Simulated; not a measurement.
# BiB3As2 (ordered alloy, started on the zincblende lattice) (P3m1): the gap up the ladder of methods

Aim: the gap of BiB3As2 (ordered alloy, started on the zincblende lattice) (P3m1) at several levels of theory on one structure, with the time that each takes.

Method: density functionals, hybrids and G0W0, plane waves, PAW.

### Step 1. The structure

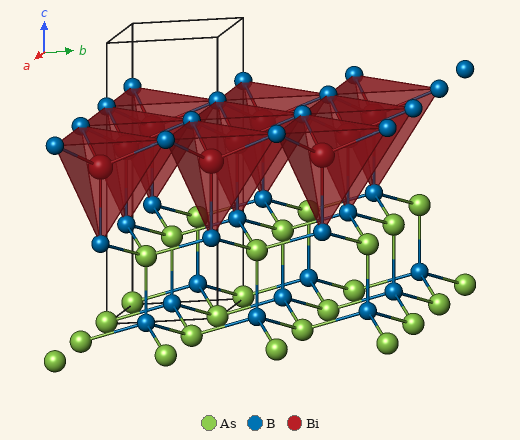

Start, viewed slightly off an axis; arsenic green, boron blue, bismuth red. 3×3×1 cells are drawn. Bonds to atoms that aren't drawn are left out. Some periodic images of atoms are drawn too.

Structure file:

```cif
data_structure
_symmetry_space_group_name_H-M 'P3m1'
_symmetry_Int_Tables_number 156
_cell_length_a 3.5698
_cell_length_b 3.5698
_cell_length_c 8.7823
_cell_angle_alpha 90.000
_cell_angle_beta 90.000
_cell_angle_gamma 120.000
_cell_volume 96.92
loop_
_atom_site_label
_atom_site_type_symbol
_atom_site_symmetry_multiplicity
_atom_site_Wyckoff_symbol
_atom_site_fract_x
_atom_site_fract_y
_atom_site_fract_z
_atom_site_occupancy
As1 As 1 a 0.00000 0.00000 0.00741 1
B1 B 1 b 0.33333 0.66667 0.08350 1
As2 As 1 b 0.33333 0.66667 0.32122 1
B2 B 1 c 0.66667 0.33333 0.39511 1
Bi1 Bi 1 c 0.66667 0.33333 0.66836 1
B3 B 1 a 0.00000 0.00000 0.77439 1
```

The structure was relaxed with PBE. The runs that relaxed it are not among those shown. Spin-orbit coupling is left out unless a step names it. The default PAW set here is soft_2. Its files were made with PBE.

### Step 2. PBE on the 12×12×4 mesh

Levels along a band path, at the cheap level, show where the edges lie and whether the meshes to come will hold them.

This step: DFT, PBE, plane waves, PAW.

The input, input.yaml:

```yaml
crystal:
  lattice:
    - [3.5698039048, 0.0, 0.0]
    - [-1.7849019524, 3.0915408681, 0.0]
    - [0.0, 0.0, 8.7823464173]
  atoms:
    - { symbol: As, position: [0.0, 0.0, 0.0074099164] }
    - { symbol: B, position: [0.3333333333, 0.6666666667, 0.083501541] }
    - { symbol: As, position: [0.3333333333, 0.6666666667, 0.3212235035] }
    - { symbol: B, position: [0.6666666667, 0.3333333333, 0.3951093883] }
    - { symbol: Bi, position: [0.6666666667, 0.3333333333, 0.6683648126] }
    - { symbol: B, position: [0.0, 0.0, 0.7743908381] }
kpoints:
  mp_grid: { grid: [12, 12, 4] }
  band_path:
    path:
      - [[0.0, 0.0, 0.0], [0.5, 0.0, 0.0], [0.33333333, 0.33333333, 0.0], [0.0, 0.0, 0.0], [0.0, 0.0, 0.5], [0.5, 0.0, 0.5], [0.33333333, 0.33333333, 0.5], [0.0, 0.0, 0.5]]
      - [[0.5, 0.0, 0.5], [0.5, 0.0, 0.0]]
      - [[0.33333333, 0.33333333, 0.5], [0.33333333, 0.33333333, 0.0]]
    npoints: 10
hamiltonian:
  xc: pbe
scf:
  occupations: { method: fermi_dirac, width: 0.02 }
  n_extra_bands: 6
output:
  eigenvalues: true
  forces: true
  stress: true
  write_density: true
  write_potential: true
  elf: true
  volumetric_format: npy
```

Started as:

```console
> dft run input.yaml --threads 4 --pin off --max-ram 17510MiB --backend cpu --events-out ev --progress --plain --runs-dir out
```

Numbers of over 12 decimals in the logs are rounded to 6 here.

Output:

```text
scf.n_extra_bands = 6 over 27 filled bands (N_el = 54.0): the run solves 33 bands
Engine: dft, aarch64-unknown-linux-gnu
Pseudopotentials: kind: paw
Pseudopotential: As, paw, valence charge 15, recommended cutoff 420 eV (normal), As.paw
Pseudopotential: B, paw, valence charge 3, recommended cutoff 420 eV (normal), B.paw
Pseudopotential: Bi, paw, valence charge 15, recommended cutoff 420 eV (normal), Bi.paw
Functional definition: PBE
  parameter kappa = 0.804
  parameter beta = 0.066725
  exchange = pbe_x(kappa = kappa, mu = beta*pi^2/3)
  correlation = pbe_c(beta = beta)
Crystal: 6 atoms, lattice volume = 96.924 Å³
Basis set: ecut = 420 eV, 1835 PW (Γ), exchange–correlation on 48×48×120 points (8 copies of the dense FFT grid, shifted against one another)
Bands: 33, of which v1, the nominal top of the filled ones, is band 27 counted from 1 (26 counted from 0)
Symmetry: 6 space group operations
Space group: P3m1 (ITA 156), of the structure as read, at distance tolerance 4.6e-5 Å
k-points: 69 of 576 (time reversal used)
Non-local potential: As, projectors of the file, l = 0: 2, l = 1: 2, l = 2: 3, l = 3: 1
Non-local potential: B, projectors of the file, l = 0: 2, l = 1: 2, l = 2: 1
Non-local potential: Bi, projectors of the file, l = 0: 2, l = 1: 2, l = 2: 2, l = 3: 2
PAW form: soft (Blöchl's): semilocal exchange-correlation on the pseudo side does not see the compensation charge
PAW one-centre angular grid: As, 590 points (default); XC on 64 Gauss nodes
PAW one-centre angular grid: B, 110 points (default); XC on 64 Gauss nodes
PAW one-centre angular grid: Bi, 590 points (default); XC on 64 Gauss nodes
Initial density: superposition of atomic densities (neutral atoms: chi_scale 0, normalization atom), corrected by the library's trained network
Initial wavefunctions: pseudopotential atomic-orbital guess
Functional: x = pbe(κ = 0.804, μ = 0.219515), c = pbe(β = 0.066725)
SCF iter   1: F=—  HF=-22574.397526 eV  |F-HF|=—  |Δ(HF+E_count)|=         —  Δρ=4.25e-3  dr2=1.61e-1  ethr=1.77e-3  ⟨swp⟩=6.5  Hψ=9952  notcnv=0
preconditioner: auto → Resta (q_TF=auto, 2.475 Å⁻¹)  ε∞=4.7  [insulator: Δε(μ)=0.576 eV  Ē_g=9.632 eV  σ=0.020 eV  W_gap=1.00  n_scr=24 (ndim 8)  ℏωp=18.5 eV  f_vac=0.003  D(μ)=0.00/eV (n_scr^D=0)  ε∞_Penn≈4.7]
SCF iter   2: F=—  HF=-22574.368088 eV  |F-HF|=—  |Δ(HF+E_count)|=   2.94e-2  Δρ=1.74e-3  dr2=1.56e-2  ethr=2.98e-4  ⟨swp⟩=2.8  Hψ=3234  notcnv=0  defer=105
SCF iter   3: F=—  HF=-22574.364568 eV  |F-HF|=—  |Δ(HF+E_count)|=   3.52e-3  Δρ=9.05e-4  dr2=1.67e-3  ethr=2.89e-5  ⟨swp⟩=2.2  Hψ=2863  notcnv=0  defer=105
SCF iter   4: F=—  HF=-22574.364168 eV  |F-HF|=—  |Δ(HF+E_count)|=   4.00e-4  Δρ=2.55e-4  dr2=7.14e-5  ethr=3.09e-6  ⟨swp⟩=2.0  Hψ=3097  notcnv=0  defer=105
SCF iter   5: F=—  HF=-22574.364169 eV  |F-HF|=—  |Δ(HF+E_count)|=   1.36e-6  Δρ=8.69e-5  dr2=8.44e-6  ethr=1.32e-7  ⟨swp⟩=2.0  Hψ=3788  notcnv=0  defer=105
SCF iter   6: F=—  HF=-22574.364169 eV  |F-HF|=—  |Δ(HF+E_count)|=   2.13e-7  Δρ=3.34e-5  dr2=1.15e-6  ethr=1.56e-8  ⟨swp⟩=2.0  Hψ=3685  notcnv=0  defer=105
SCF iter   7: F=—  HF=-22574.364170 eV  |F-HF|=—  |Δ(HF+E_count)|=   7.72e-7  Δρ=9.57e-6  dr2=1.05e-7  ethr=2.13e-9  ⟨swp⟩=2.0  Hψ=3690  notcnv=0  defer=105
SCF iter   8: F=-22574.364170 eV  HF=-22574.364170 eV  |F-HF|=6.39e-9  |Δ(HF+E_count)|=   8.78e-8  Δρ=2.62e-6  dr2=6.70e-9  ethr=1.85e-10  ⟨swp⟩=14.4  Hψ=16324  notcnv=0
SCF 1 converged in 8 iterations: F = -22574.364170 eV  dr2 = 6.70e-9
[...]
NSCF: frozen V_eff on 93 k-points
SCF converged after 8 iterations
Free energy (F): -22574.364170 eV
Harris-Foulkes:  -22574.364170 eV  (|F-HF|=6.39e-9)
Internal energy: -22574.364169 eV  (E = F + TS)
E sigma→0 (E₀):  -22574.364169 eV
Entropy (-TS):   -0.000001 eV (-0.000 meV/atom)
Fermi energy:    11.443799 eV
--- Per-component energies (eV) ---
  E_band       = -522.828910
  E_kinetic    = 649.171545
  E_local      = -5084.421157  (includes V_loc(G=0)·N_el)
  E_nonlocal   = -743.556695
  E_hartree    = 2453.051826
  E_xc         = -402.148608
  E_vxc        = -412.738724  (∫ρ·V_xc dr)
  E_paw        = -14574.512044  (= ΣΔE_a)
  E_vpaw       = 162.611602  (= ΣTr[D̂ρ^β])
  E_aug_tail   = -0.000438  (compensation charges beyond the density's cutoff)
  E_ewald      = -4871.948598
  E_smearing   = -0.000001  (= −TS)
  E_closure    = -0.000000  (closes the sum)
  Σ components = -22574.364170   (vs F -22574.364170, Δ=0.00e0)
--- Forces (eV/Å), atoms counted from 1 ---
  atom   1  As     0.00000000     0.00000000    -0.00024152
  atom   2  B      0.00000000     0.00000000     0.00163258
  atom   3  As    -0.00000000     0.00000000    -0.00111378
  atom   4  B      0.00000000     0.00000000     0.00112815
  atom   5  Bi     0.00000000    -0.00000000    -0.00216582
  atom   6  B      0.00000000     0.00000000     0.00074777
  max |Σ_I F_I| component: 1.26e-5 eV/Å
--- Stress (GPa, compression-positive) ---
        0.006692      -0.000000      -0.000000
       -0.000000       0.006692      -0.000000
       -0.000000      -0.000000       0.018455
  P = ⅓ Tr σ = 0.0106 GPa (0.106 kbar)
--- Band table (eV; the first three rows and the last of 69) ---
  k-point 0: bands = [... 23 lower, 9.3203, 10.4463, 11.2925, 11.2925, 11.9294, 12.5519, 13.2090, 13.5928, ... 2 higher]
  k-point 1: bands = [... 23 lower, 9.4027, 9.4514, 11.1540, 11.1540, 11.9164, 12.5255, 13.8178, 13.8178, ... 2 higher]
  k-point 2: bands = [... 23 lower, 9.4878, 9.4878, 11.0193, 11.0193, 11.9151, 12.5206, 14.0574, 14.1022, ... 2 higher]
  k-point 68: bands = [... 23 lower, 6.1983, 6.9003, 6.9505, 7.5202, 13.9111, 14.4891, 14.5125, 15.1564, ... 2 higher]
```

It took 11 s on 4 threads of Arm Neoverse V1, shared host; peak memory 0.56 GiB; 42 s of CPU time.

In the SCF lines HF is the Harris–Foulkes energy and dr2 the Hartree energy of the density residual, in eV; the loop may stop once dr2 is under the threshold and the program's other checks hold. Hψ counts applications of the Hamiltonian.

Numbers from this step:

```yaml
pressure: 0.01061 GPa
filled_bands: 27
gap: 0.3259 eV
valence_top_at: Γ
conduction_bottom_at: k = (0.000, 0.417, 0.250)
least_direct_gap: 0.6369 eV
```

The gap is indirect, with the least direct gap 0.31 eV higher.

### Step 3. PBE+SOC on the 12×12×4 mesh

Spin-orbit coupling can split or shift the edges; a non-collinear run measures by how much.

This step: DFT, PBE with spin-orbit coupling, plane waves, PAW.

input.yaml, the sections that differ from step 2:

```yaml
kpoints:
  mp_grid: { grid: [12, 12, 4] }
  band_path:
    path:
      - [0.0, 0.0, 0.0]
      - [0.5, 0.0, 0.0]
      - [0.33333333, 0.33333333, 0.0]
      - [0.0, 0.0, 0.5]
      - [0.5, 0.0, 0.5]
      - [0.33333333, 0.33333333, 0.5]
      - [0.0, 0.4166666667, 0.25]
    npoints: 1
scf:
  occupations: { method: fermi_dirac, width: 0.02 }
  n_extra_bands: 12
magnetization:
  noncollinear: true
  spin_orbit: true
# crystal, hamiltonian, output: as in step 2
```

Output:

```text
[...]
non-collinear run that drives no moment, with spin-orbit: no starting moment large enough to seed its density (crystal.atoms[].spin), no starting occupations that ask for one, no magnetisation constraint and no magnetic field, so the semilocal B_xc is pinned to zero
Crystal: 6 atoms, lattice volume = 96.924 Å³
Basis set: ecut = 420 eV, 1835 PW (Γ), exchange–correlation on 48×48×120 points (8 copies of the dense FFT grid, shifted against one another)
Bands: 66, of which v1, the nominal top of the filled ones, is band 54 counted from 1 (53 counted from 0)
Symmetry: 6 space group operations + 6 with time reversal
[...]
k-points: 69 of 576 (time reversal used)
Projection manifold: j_resolved (fully-relativistic pseudo-atomic orbitals)
[...]
atom   2  B      0.00000000     0.00000000    -0.00244683
  atom   3  As     0.00000000     0.00000000     0.01860168
  atom   4  B      0.00000000     0.00000000    -0.01858897
  atom   5  Bi     0.00000000    -0.00000000     0.01523226
  atom   6  B      0.00000000     0.00000000    -0.00866785
  max |Σ_I F_I| component: 1.17e-6 eV/Å
--- Stress (GPa, compression-positive) ---
       -0.223956      -0.000000      -0.000000
        0.000000      -0.223956      -0.000000
       -0.000000      -0.000000      -0.027782
  P = ⅓ Tr σ = -0.1586 GPa (-1.586 kbar)
--- Band table (eV; the first three rows and the last of 69) ---
  k-point 0: bands = [... 50 lower, 11.0247, 11.0247, 11.4832, 11.4832, 11.9128, 11.9128, 12.5336, 12.5336, ... 8 higher]
  k-point 1: bands = [... 50 lower, 10.7749, 10.7749, 11.3576, 11.3647, 11.8980, 11.8980, 12.5062, 12.5062, ... 8 higher]
  k-point 2: bands = [... 50 lower, 10.5825, 10.5825, 11.2439, 11.2439, 11.8965, 11.8965, 12.4994, 12.4994, ... 8 higher]
  k-point 68: bands = [... 50 lower, 6.8792, 7.0345, 7.5952, 7.6064, 13.8996, 13.9061, 14.3846, 14.4830, ... 8 higher]
[key lines of the parts left out:]
SCF converged after 9 iterations
Magnetization: |M| = 0.0000 μB,  M = (+0.0000, +0.0000, +0.0000) μB
Free energy (F): -22616.353245 eV
Fermi energy:    11.526572 eV
```

Elapsed: 52 s, on 4 threads; peak memory 1.3 GiB.

Numbers from this step:

* pressure: -0.1586 GPa
* gap: 0.1233 eV
* valence top at: Γ
* conduction bottom at: k = (0.000, 0.417, 0.250)
* least direct gap: 0.4296 eV

The gap stands −0.20 eV against PBE.

### Step 4. r2SCAN on the 12×12×4 mesh

r2SCAN sits between gradient functionals and hybrids in what it does to gaps, at little more than semilocal cost.

This step: DFT, r2SCAN, plane waves, PAW.

input.yaml, as its differences from that of step 3:

```diff
@@ -25,9 +25,6 @@
 hamiltonian:
-  xc: pbe
+  xc: r2scan
 scf:
-  occupations: { method: fermi_dirac, width: 0.02 }
-  n_extra_bands: 12
-magnetization:
-  noncollinear: true
-  spin_orbit: true
+  occupations: { method: fixed }
+  n_extra_bands: 6
 output:
@@ -36,5 +33 @@
   stress: true
-  write_density: true
-  write_potential: true
-  elf: true
-  volumetric_format: npy
```

Output:

```text
[...]
Crystal: 6 atoms, lattice volume = 96.924 Å³
Basis set: ecut = 500 eV, 2517 PW (Γ), exchange–correlation on 108×108×288 points (64 copies of the dense FFT grid, shifted against one another)
Bands: 33, of which v1, the nominal top of the filled ones, is band 27 counted from 1 (26 counted from 0)
Symmetry: 6 space group operations
[...]
k-point 0: bands = [... 23 lower, 9.1480, 10.3632, 11.2717, 11.2717, 12.0368, 12.6886, 13.3609, 13.6660, ... 2 higher]
  k-point 1: bands = [... 23 lower, 9.2357, 9.3132, 11.1217, 11.1217, 12.0209, 12.6632, 13.9114, 13.9114, ... 2 higher]
  k-point 2: bands = [... 23 lower, 9.3260, 9.3260, 10.9766, 10.9766, 12.0185, 12.6589, 14.2225, 14.2225, ... 2 higher]
  k-point 68: bands = [... 23 lower, 5.9368, 6.6144, 6.6755, 7.2818, 14.1430, 14.7591, 14.7664, 15.4106, ... 2 higher]
[key lines of the parts left out:]
SCF converged after 7 iterations
Free energy (F): -22607.991997 eV
Fermi energy:    11.271652 eV
P = ⅓ Tr σ = -1.7890 GPa (-17.890 kbar)
```

Wall time 16 s (4 threads); peak memory 0.68 GiB; 62 s of CPU time.

This step gave:

```
pressure             : -1.789 GPa
gap                  : 0.4277 eV
valence top at       : Γ
conduction bottom at : k = (0.000, 0.417, 0.250)
least direct gap     : 0.7652 eV
```

The gap stands +0.10 eV against PBE.

### Step 5. HSE06 on the 6×6×2 mesh

HSE06 mixes in a quarter of exact exchange at short range. Exchange couples all pairs of k points, which makes a full band path dear, so levels are read on the mesh and at chosen points.

This step: DFT, HSE06, plane waves, PAW.

input.yaml, as its differences from that of step 4:

```diff
@@ -13,3 +13,3 @@
 kpoints:
-  mp_grid: { grid: [12, 12, 4] }
+  mp_grid: { grid: [6, 6, 2] }
   band_path:
@@ -25,3 +25,3 @@
 hamiltonian:
-  xc: r2scan
+  xc: hse06
 scf:
@@ -31,3 +31,5 @@
   eigenvalues: true
-  forces: true
-  stress: true
+  write_density: true
+  write_potential: true
+  elf: true
+  volumetric_format: npy
```

Output:

```text
[...]
davidson cushion auto → on  (no smearing: the cushion is to keep the highest requested band from converging to the state above it; pin scf.eigensolver.cushion to override)
Crystal: 6 atoms, lattice volume = 96.924 Å³
Basis set: ecut = 420 eV, 1835 PW (Γ)
Bands: 33, of which v1, the nominal top of the filled ones, is band 27 counted from 1 (26 counted from 0)
Symmetry: 6 space group operations
[...]
k-points: 14 of 72 (time reversal used)
[...]
Fermi energy:    11.030608 eV
[...]
--- Band table (eV; the first three rows and the last of 14) ---
  k-point 0: bands = [... 23 lower, 8.8463, 10.0862, 11.0306, 11.0306, 12.3072, 13.0093, 13.7360, 14.0020, ... 2 higher]
  k-point 1: bands = [... 23 lower, 9.0332, 9.0332, 10.7533, 10.7533, 12.2939, 12.9694, 14.5639, 14.5639, ... 2 higher]
  k-point 2: bands = [... 23 lower, 8.3481, 8.4318, 9.5746, 10.1513, 13.1889, 13.5409, 14.0402, 14.7695, ... 2 higher]
  k-point 13: bands = [... 23 lower, 5.4256, 6.1845, 6.2473, 6.9245, 14.4402, 14.9021, 14.9731, 15.7353, ... 2 higher]
[key lines of the parts left out:]
Free energy (F): -22580.964283 eV
```

Run time: 58 s. Hardware: 4 threads; peak memory 2 GiB.

This step gave:

```
gap                  : 0.8218 eV
valence top at       : Γ
conduction bottom at : k = (0.000, 0.417, 0.250)
least direct gap     : 1.277 eV
```

The gap stands +0.50 eV against PBE.

(Continued in part 2 of 2.)

[Paths, hosts, dates, memory and timing lines, banners, echoed tables and standing remarks are left out of the program output.]

[Logs are printed without paths, hosts, clocks, repeated set-up lines and the standing remarks that a program may print on its own settings, such as how far it seeks lower states.]

[Runs of the session that timed out or met a known fault of the program may be left out.]

[Cells called generated may have been cut or substituted from an entry of the Crystallography Open Database or the Materials Project.]

[Hosts, paths, dates, database ids (printed as entryN), source tags and the programs' standing remarks are cut or masked in the printed files.]
